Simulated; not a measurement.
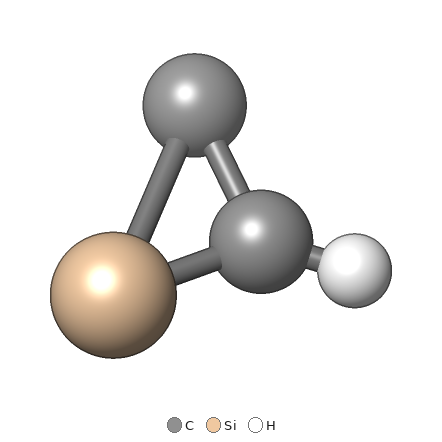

Starting geometry of the run.

The calculation was set up as follows.

```yaml
crystal:
  periodic: [false, false, false]
  atoms:
    - {symbol: C, position_ang: [-0.300492, -0.961310, 0.551406]}
    - {symbol: Si, position_ang: [1.065401, 0.373000, 0.335599]}
    - {symbol: C, position_ang: [-0.138991, 0.134171, -0.181758]}
    - {symbol: H, position_ang: [-0.625918, 0.454139, -0.705248]}
basis:
  gaussian: {orbitals: def2-SVPD}
total_charge: -1
hamiltonian: {xc: pbe, dispersion: d4}
relax: {f_tol: 0.03, max_steps: 250}
```

It was started with:

```sh
dft run in.yaml --threads 2 --pin off --events-out ev --progress --plain --max-ram 4352MiB
```

Output (its end):

```
630 factors; their error is unknown
mean field -9954.02022169 eV, -365.8034960700 hartree, gradient 1.8e-5 eV, S^2 0.000000; 2 other end points of the search recorded, 0 dependent functions left out
the calculation of the forces begins
reference -9954.02025680 eV, -365.8034973602 hartree; 14, 14 occupied and 58, 58 virtual orbitals, 630 factors
Total energy: -9954.11971488 eV, -365.8071523773 hartree
Atom 0 at    -0.173729    -0.934535     0.604620 Å, force    -0.002245     0.008875    -0.007980 eV/Å
Atom 1 at     1.374548     0.252602     0.605512 Å, force    -0.001807    -0.000536    -0.000622 eV/Å
Atom 2 at    -0.224783     0.149334    -0.242878 Å, force     0.015657    -0.010732     0.017086 eV/Å
Atom 3 at    -0.976037     0.532599    -0.967255 Å, force    -0.011605     0.002393    -0.008484 eV/Å
Dipole moment:     0.071204     0.397014    -0.258365 e Å
```

The calculation behind this (4 atoms in its input) took 8.5 s of wall time on 2 threads of Intel Xeon Platinum 8259CL. The host was shared, so the time is rough. The program was a development build.
